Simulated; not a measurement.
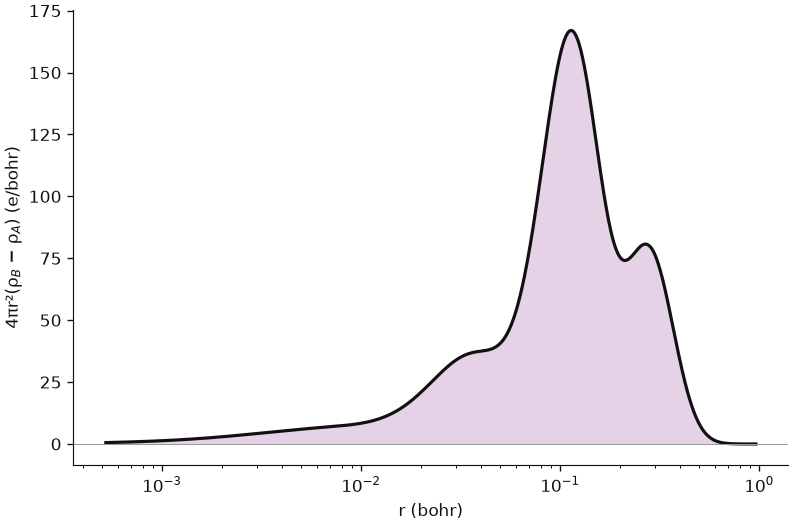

Two charge states of curium were computed: Cm⁵²⁺ in [Kr] 4d8 (4d3/2: 4, 4d5/2: 4); Cm⁸⁶⁺ in [Ne]. Level of theory: Dirac Kohn-Sham, BLYP, spin-unpolarised, spherical densities, finite nucleus. Computed with the in-house radial solver.

The plot shows the radial density of run B less that of run A; on the logarithmic r axis, areas aren't charges.

**Which run is A and which is B? Where does the charge move?**

A is Cm⁸⁶⁺ in [Ne]; B is Cm⁵²⁺ in [Kr] 4d8 (4d3/2: 4, 4d5/2: 4). B holds 34 electrons more than A where the difference is positive (most at r = 0.11 bohr) and hardly less anywhere, a net change of +34. The energy of B less that of A is −253.5 keV.

Of two timed runs behind this, the shorter needed 0.06 s of wall time and the longer 0.13 s, on one thread (processor not recorded).
